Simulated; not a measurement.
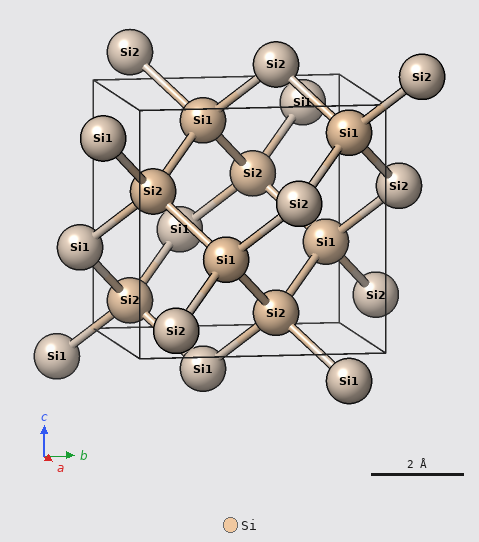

Fig. 1: The structure as given in the input (ball-and-stick view of the cell 4 times as large as that of the calculation, set on its symmetry axes, seen slightly off an axis; neighbours outside the cell are drawn fainter; atoms are numbered from 1 in the order of the input). Near neighbours in the crystal (not all of them lie inside the picture): Si has 4 Si at 2.36 Å.

# Si: geometry relaxation

- system: Si (Fd-3m, 2 atoms in the cell)
- method: DFT, r2SCAN, PAW with the program's default frozen-core files, scalar-relativistic, no spin polarisation

The structure was built on a prototype by a generator; it need not be a known phase. It belongs to a series of runs on one base structure; here: bulk cell relaxed. Figures and captions count atoms from 1; the log counts them from 0 in places.

Log
```
Engine: dft, x86_64-unknown-linux-gnu
Pseudopotentials: kind: paw
Pseudopotential: Si, paw, valence charge 4, recommended cutoff 500 eV (meta_gga), Si.paw
Functional definition: r2SCAN
  parameter k0 = 0.174
  parameter k1 = 0.065
  parameter a1 = 4.9479
  exchange = r2scan_x(k0 = k0, k1 = k1, a1 = a1)
  correlation = r2scan_c
Crystal: 2 atoms, lattice volume = 40.368 Å³
Basis set: ecut = 500 eV, 965 PW (Γ), exchange–correlation on 120×120×120 points (64 copies of the dense FFT grid, shifted against one another)
Bands: 8, of which v1, the nominal top of the filled ones, is band 4 counted from 1 (3 counted from 0)
Symmetry: 48 space group operations
Space group: Fd-3m (ITA 227), of the structure as read, at distance tolerance 3.4e-5 Å
k-points: 47 of 1000
Non-local potential: Si, projectors of the file, l = 0: 2, l = 1: 2, l = 2: 2
PAW form: soft (Blöchl's): semilocal exchange-correlation on the pseudo side does not see the compensation charge
PAW frozen core: Si, regenerated for the run's functional (the file was generated under x = pbe(κ = 0.804, μ = 0.2195149727645171), c = pbe(β = 0.06672455060314922))
PAW one-centre angular grid: Si, 302 points (default); XC on 160 Gauss nodes
Initial density: superposition of atomic densities (neutral atoms: chi_scale 0, normalization atom), corrected by the library's trained network
Initial wavefunctions: pseudopotential atomic-orbital guess
Functional: x = r2scan, c = r2scan; τ floored in thin density (d = 2e-4 eV/Å³)
SCF iter   1: F=—  HF=-1278.117821 eV  |F-HF|=—  |Δ(HF+E_count)|=         —  Δρ=3.12e-3  dr2=3.08e-3  dr2_τ=1.21e-2  ethr=1.77e-3  ⟨swp⟩=6.1  Hψ=3479  notcnv=0
preconditioner: auto → none  [insulator: Δε(μ)=0.746 eV  Ē_g=10.041 eV  σ=0.020 eV  W_gap=1.00  n_scr=8 (ndim 8)  ℏωp=16.5 eV  f_vac=0.000  D(μ)=0.00/eV (n_scr^D=0)  ε∞_Penn≈3.7]
SCF iter   2: F=—  HF=-1278.132843 eV  |F-HF|=—  |Δ(HF+E_count)|=   1.50e-2  Δρ=1.82e-3  dr2=9.11e-4  dr2_τ=4.70e-6  ethr=3.85e-5  ⟨swp⟩=2.1  Hψ=1134  notcnv=0
SCF iter   3: F=—  HF=-1278.132797 eV  |F-HF|=—  |Δ(HF+E_count)|=   4.62e-5  Δρ=2.11e-4  dr2=1.10e-5  dr2_τ=5.46e-7  ethr=1.14e-5  ⟨swp⟩=2.2  Hψ=500  notcnv=0
SCF iter   4: F=—  HF=-1278.132805 eV  |F-HF|=—  |Δ(HF+E_count)|=   8.57e-6  Δρ=4.31e-5  dr2=2.58e-7  dr2_τ=4.67e-9  ethr=1.38e-7  ⟨swp⟩=2.3  Hψ=565  notcnv=0
iter 5 did not close the SCF: its close was put off for the readings that it lacked (scf_convergence_deferred on its scf_iter line)
SCF iter   5: F=-1278.132806 eV  HF=-1278.132806 eV  |F-HF|=1.27e-8  |Δ(HF+E_count)|=   6.24e-7  Δρ=9.17e-6  dr2=1.75e-8  dr2_τ=1.53e-10  ethr=3.23e-9  ⟨swp⟩=2.0  Hψ=564  notcnv=0
SCF iter   6: F=-1278.132806 eV  HF=-1278.132806 eV  |F-HF|=1.35e-10  |Δ(HF+E_count)|=   1.44e-8  Δρ=1.04e-6  dr2=2.24e-10  dr2_τ=1.29e-12  ethr=2.19e-10  ⟨swp⟩=2.0  Hψ=1306  notcnv=0
SCF 1 converged in 6 iterations: F = -1278.132806 eV  dr2 = 2.24e-10
  greatest PAW one-centre occupation: 0.643 electrons in one spin orbital (limit 2), on the Si atom at site 1 (counted from 0), in its partial waves of l = 0
relax step   1: F+E_penalty+E_count = -1278.13280607 eV  Δ(F+E_penalty+E_count) = +0.000e0 eV  max|allowed force component| = 1.850e-17 eV/Å  Δτ_max = 0.0000 Å  P = -0.064 GPa  Ω = 40.368 Å³  (6 SCF iters, dr2 threshold 1.00e-7 eV, accepted)
Crystal: 2 atoms, lattice volume = 40.347 Å³
Initial density: handed on by an earlier stage of this run
Initial wavefunctions: those handed on with the density
iter 1 solved again at ethr=5.51e-9 eV; its pass at ethr=3.10e-3 eV (dr2=4.41e-7 eV) is discarded
SCF iter   1: F=—  HF=-1278.132811 eV  |F-HF|=—  |Δ(HF+E_count)|=         —  Δρ=2.73e-5  dr2=4.43e-7  dr2_τ=8.56e-8  ethr=5.51e-9  ⟨swp⟩=2.6  Hψ=3476  notcnv=0
preconditioner: auto → none  [insulator: Δε(μ)=0.778 eV  Ē_g=10.029 eV  σ=0.020 eV  W_gap=1.00  n_scr=8 (ndim 8)  ℏωp=16.5 eV  f_vac=0.000  D(μ)=0.00/eV (n_scr^D=0)  ε∞_Penn≈3.7]
SCF iter   2: F=—  HF=-1278.132812 eV  |F-HF|=—  |Δ(HF+E_count)|=   8.36e-7  Δρ=1.40e-5  dr2=1.05e-7  dr2_τ=3.38e-10  ethr=5.51e-9  ⟨swp⟩=2.4  Hψ=567  notcnv=0
SCF iter   3: F=-1278.132812 eV  HF=-1278.132812 eV  |F-HF|=4.69e-10  |Δ(HF+E_count)|=   7.26e-9  Δρ=1.97e-6  dr2=2.25e-9  dr2_τ=1.55e-11  ethr=1.28e-10  ⟨swp⟩=3.0  Hψ=1503  notcnv=0
SCF 2 converged in 3 iterations: F = -1278.132812 eV  dr2 = 2.25e-9
relax step   2: F+E_penalty+E_count = -1278.13281222 eV  Δ(F+E_penalty+E_count) = -6.151e-6 eV  max|allowed force component| = 5.089e-17 eV/Å  Δτ_max = 0.0000 Å  P = -0.013 GPa  Ω = 40.347 Å³  energy of the carried Pulay correction = +1.053e-6 eV  (3 SCF iters, dr2 threshold 1.02e-8 eV, accepted)
Initial wavefunctions: pseudopotential atomic-orbital guess (no wavefunctions were taken with the density)
iter 1 solved again at ethr=1.01e-7 eV; its pass at ethr=3.10e-3 eV (dr2=8.11e-6 eV) is discarded
SCF iter   1: F=—  HF=-1278.132815 eV  |F-HF|=—  |Δ(HF+E_count)|=         —  Δρ=2.10e-6  dr2=2.42e-9  dr2_τ=1.69e-11  ethr=1.01e-7  ⟨swp⟩=3.0  Hψ=4686  notcnv=0
eigensolver tolerance schedule: the retry pair's looser diagonalisation over-reported the residual by 3356.40 of it (diagonalisation noise at 0.12 of the residual, at the tolerance the schedule requests for it); recorded, not acted on — ethr = c·dr2/N_el stays at c = 1.0e-1
SCF iter   2: F=—  HF=-1278.132812 eV  |F-HF|=—  |Δ(HF+E_count)|=   2.40e-6  Δρ=7.17e-7  dr2=3.00e-10  dr2_τ=1.33e-12  ethr=3.02e-11  ⟨swp⟩=2.2  Hψ=570  notcnv=0
SCF iter   3: F=-1278.132812 eV  HF=-1278.132812 eV  |F-HF|=2.27e-13  |Δ(HF+E_count)|=  3.82e-11  Δρ=5.52e-8  dr2=8.99e-13  dr2_τ=2.89e-14  ethr=1.00e-12  ⟨swp⟩=4.1  Hψ=1668  notcnv=0
SCF 3 converged in 3 iterations: F = -1278.132812 eV  dr2 = 8.99e-13
relax step   3: F+E_penalty+E_count = -1278.13281212 eV  Δ(F+E_penalty+E_count) = +1.016e-7 eV  max|allowed force component| = 3.007e-17 eV/Å  Δτ_max = 0.0000 Å  P = -0.013 GPa  Ω = 40.347 Å³  stress off target by 1.27e-2 GPa  SCF on the basis re-selected at this cell (its energy is not comparable with the rows above)  (3 SCF iters)
```

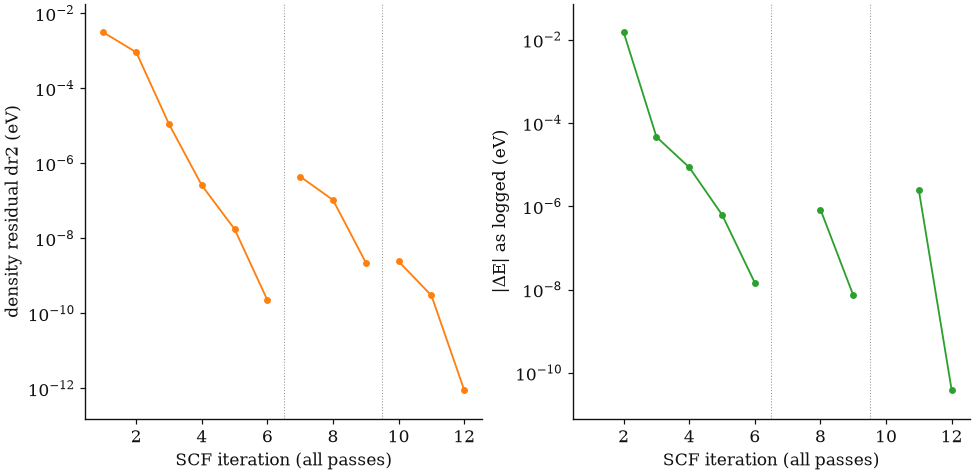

Fig. 2: Convergence of the self-consistent field: density residual dr2 and size of the energy change against the SCF iteration. The dotted lines part the SCF passes of the relaxation: geometry steps, rejected trials and re-solves on a re-selected basis. The passes take 6, 3 and 3 iterations.

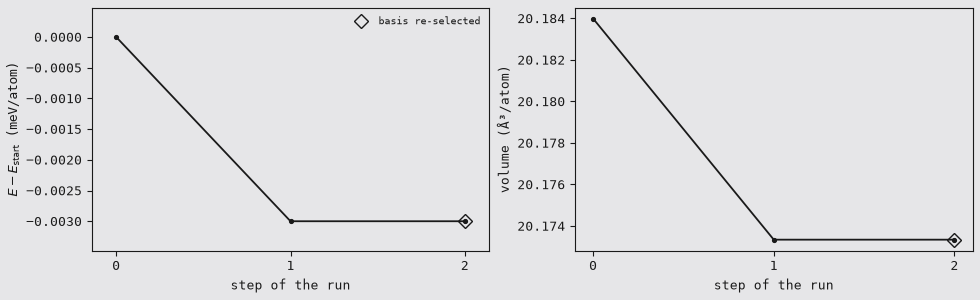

Fig. 3: Progress of the relaxation, step by step (the first geometry is step 0 here and step 1 in the log). The atoms keep their places (all moves are under 0.005 Å). The cell doesn't change. The space group stays Fd-3m (No. 227). Over 1 geometry step the energy falls by next to nothing (0.0 meV per atom). All forces vanish by symmetry, so only the cell relaxes. The pressure goes from −0.06 to −0.01 GPa. A last SCF at the same geometry on a re-selected plane-wave basis shifts the energy by next to nothing (0.0 meV per atom).

```
basis re-selected at this cell: Δ(F+E_penalty+E_count) = +1.016e-7 eV, ΔP = -0.000 GPa vs the last step (what re-selecting the basis moved, of the pressure what is left beyond the Pulay correction that the steps carried, after the strain that the cell walked since its last selection, with what the two solves' SCF thresholds leave and, on support functions, any second-order correction that the steps lacked; it is no measure of the basis error at this ecutwfc). This SCF's stress stands 1.27e-2 GPa from its target on what of the cell is left free (relax.cell.stress_tol is 5.00e-2 GPa) and its largest allowed force component is 3.01e-17 eV/Å (relax.f_tol is 5.00e-3 eV/Å): within both
SCF converged after 3 iterations
Free energy (F): -1278.132812 eV
Harris-Foulkes:  -1278.132812 eV  (|F-HF|=2.27e-13)
Internal energy: -1278.132812 eV  (E = F + TS)
E sigma→0 (E₀):  -1278.132812 eV
Fermi energy:    6.456955 eV
--- Per-component energies (eV) ---
  E_band       = 6.408648
  E_kinetic    = 80.800436
  E_local      = -53.791128  (includes V_loc(G=0)·N_el)
  E_nonlocal   = 49.995202
  E_hartree    = 14.989074
  E_xc         = -103.007527
  E_vxc        = -99.481303  (∫ρ·V_xc dr)
  E_paw        = -1039.012358  (= ΣΔE_a)
  E_vpaw       = -4.984876  (= ΣTr[D̂ρ^β])
  E_aug_tail   = 0.000009  (compensation charges beyond the density's cutoff)
  E_vtau       = 3.892155  (kinetic-family band-sum trace: ∫τ·v_τ [+ j·A + Jᵃ·Aᵃ] dr)
  E_ewald      = -227.953654
  E_core_change = -0.152866  (= ΣΔE_core)
  E_smearing   = -0.000000  (= −TS)
  E_closure    = -0.000000  (closes the sum)
  Σ components = -1278.132812   (vs F -1278.132812, Δ=0.00e0)
--- Forces (eV/Å), atoms counted from 1 ---
  atom   1  Si     0.00000000    -0.00000000    -0.00000000
  atom   2  Si    -0.00000000     0.00000000     0.00000000
  max |Σ_I F_I| component: 4.16e-17 eV/Å
--- Stress (GPa, compression-positive) ---
       -0.012724      -0.000000      -0.000000
       -0.000000      -0.012724      -0.000000
       -0.000000      -0.000000      -0.012724
  P = ⅓ Tr σ = -0.0127 GPa (-0.127 kbar)
--- Relaxed structure (2 steps of the walk, 2 accepted, 1 SCFs on fresh bases) ---
  F+E_penalty+E_count = -1278.13281212 eV   max|allowed force component| = 3.007e-17 eV/Å   (the final SCF, on the basis selected at the relaxed cell)
  cell:  # Å, volume = 40.3467 Å³
    - [5.095372032895588e-35, 2.7222369352438514, 2.7222369352438514]
    - [2.7222369352438514, -4.458450528783641e-34, 2.7222369352438514]
    - [2.7222369352438514, 2.7222369352438514, -1.273843008223894e-35]
  atoms:
    - { symbol: Si, position: [-0.125, -0.125, -0.125] }
    - { symbol: Si, position: [0.125, 0.125, 0.125] }
```

Trajectory as extended XYZ (Å, eV, eV/Å), 3 frames, from step=1 to step=3
```
2
Lattice="0.0000 2.7227 2.7227 2.7227 0.0000 2.7227 2.7227 2.7227 0.0000" Properties=species:S:1:pos:R:3:forces:R:3 step=1 energy=-1278.13281 pressure_GPa=-0.06
Si   -0.6807   -0.6807   -0.6807    0.0000   0.0000   0.0000
Si    0.6807    0.6807    0.6807    0.0000   0.0000   0.0000
2
Lattice="0.0000 2.7222 2.7222 2.7222 0.0000 2.7222 2.7222 2.7222 0.0000" Properties=species:S:1:pos:R:3:forces:R:3 step=2 energy=-1278.13281 pressure_GPa=-0.01
Si   -0.6806   -0.6806   -0.6806    0.0000   0.0000   0.0000
Si    0.6806    0.6806    0.6806    0.0000   0.0000   0.0000
2
Lattice="0.0000 2.7222 2.7222 2.7222 0.0000 2.7222 2.7222 2.7222 0.0000" Properties=species:S:1:pos:R:3:forces:R:3 step=3 energy=-1278.13281 pressure_GPa=-0.01
Si   -0.6806   -0.6806   -0.6806    0.0000   0.0000   0.0000
Si    0.6806    0.6806    0.6806    0.0000   0.0000   0.0000
```

This output came from the following input.

Input
```yaml
crystal:
  lattice:
    - [0.0, 2.7227164327, 2.7227164327]
    - [2.7227164327, 0.0, 2.7227164327]
    - [2.7227164327, 2.7227164327, 0.0]
  atoms:
    - { symbol: Si, position: [-0.125, -0.125, -0.125] }
    - { symbol: Si, position: [0.125, 0.125, 0.125] }
kpoints:
  mp_grid: { grid: [10, 10, 10] }
scf:
  occupations: { method: fermi_dirac, width: 0.02 }
hamiltonian:
  xc: r2scan
  pseudopotentials: { kind: paw }
output:
  forces: true
  stress: true
relax:
  f_tol: 0.005
  max_steps: 40
  cell: {}
```

Launched with:
```bash
dft run input.yaml --threads 1 --pin off --max-ram 3584MiB --backend cpu --events-out ev --progress --plain --runs-dir out
```

Summary

| quantity | value |
| --- | --- |
| outcome | converged |
| space group (tolerance 0.01 Å) | Fd-3m (227) |
| electrons treated | 8 |
| free energy | −1278.1328 eV |
| Fermi energy | 6.457 eV |
| pressure | −0.01 GPa |
| final volume | 40.35 Å³ |
| largest force (length of the vector) at the end | under 0.001 eV/Å |
| final cell | a = 3.850 Å, b = 3.850 Å, c = 3.850 Å, α = 60.00°, β = 60.00°, γ = 60.00° |
| hardware | 1 thread of Intel Xeon (Sapphire Rapids), 32 GiB of memory available, shared host |
| wall time | 4 s |
| peak memory | 0.48 GiB |
